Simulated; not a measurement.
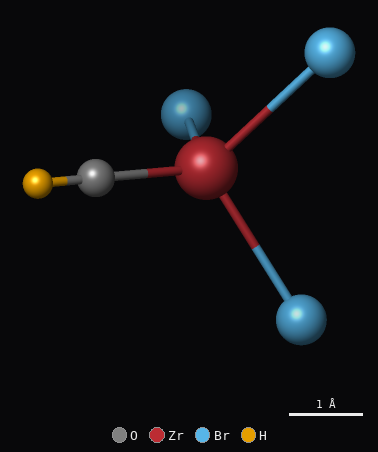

This is the input geometry for a relaxation of ZrHOBr3. A ball-and-stick model, seen at a tilt.

The start comes from GFN2-xTB.

Computed with an electronic-structure code, RKS PBE0-D4/def2-TZVP.

Input
```yaml
crystal:
  periodic: [false, false, false]
  atoms:
    - {symbol: O, position_ang: [-0.022170, 0.213260, 1.585220]}
    - {symbol: Zr, position_ang: [0.001270, -0.027560, -0.218740]}
    - {symbol: Br, position_ang: [1.783400, -1.533780, -1.088820]}
    - {symbol: Br, position_ang: [-2.056970, -1.013020, -1.217470]}
    - {symbol: Br, position_ang: [0.323500, 2.023970, -1.593910]}
    - {symbol: H, position_ang: [-0.029020, 0.337130, 2.533710]}
basis:
  gaussian: {orbitals: def2-TZVP}
hamiltonian: {xc: pbe0, dispersion: d4}
relax: {f_tol: 0.005, max_steps: 150}
```

Command:
```bash
dft run in.yaml --threads 4 --pin off --events-out ev --progress --plain --max-ram 11315MiB
```

> What does the optimiser find from here?

The energy falls by 17.9 kJ/mol in 5 geometry steps. The largest force component goes from 3 to 0.00059 eV/Å. The largest moves after the best rigid fit, 0.17 Å, are those of Br4 and Br5. By element the largest moves are Br 0.17 Å, Zr 0.16 Å, H 0.11 Å, O 0.10 Å. Among the contacts that change: O1–Zr2 1.820 → 1.874 Å. Among the angles between lasting bonds that change: Br3–Zr2–Br4 102.2° → 109.9°, O1–Zr2–Br3 115.8° → 109.0°. Cost: 61 s on 4 threads of Arm Neoverse V2, with other jobs on the host.

Final geometry:

```xyz
6

O    -0.0201    0.1995    1.4826
Zr    0.0048   -0.0502   -0.3744
Br    1.8727   -1.5875   -0.9616
Br   -2.1643   -1.0402   -1.0898
Br    0.3388    2.1523   -1.4854
H    -0.0318    0.3261    2.4286
```

The end point in the same view:

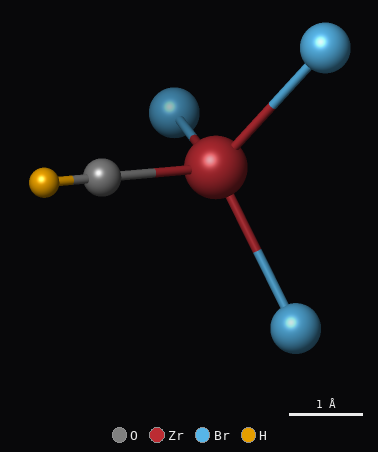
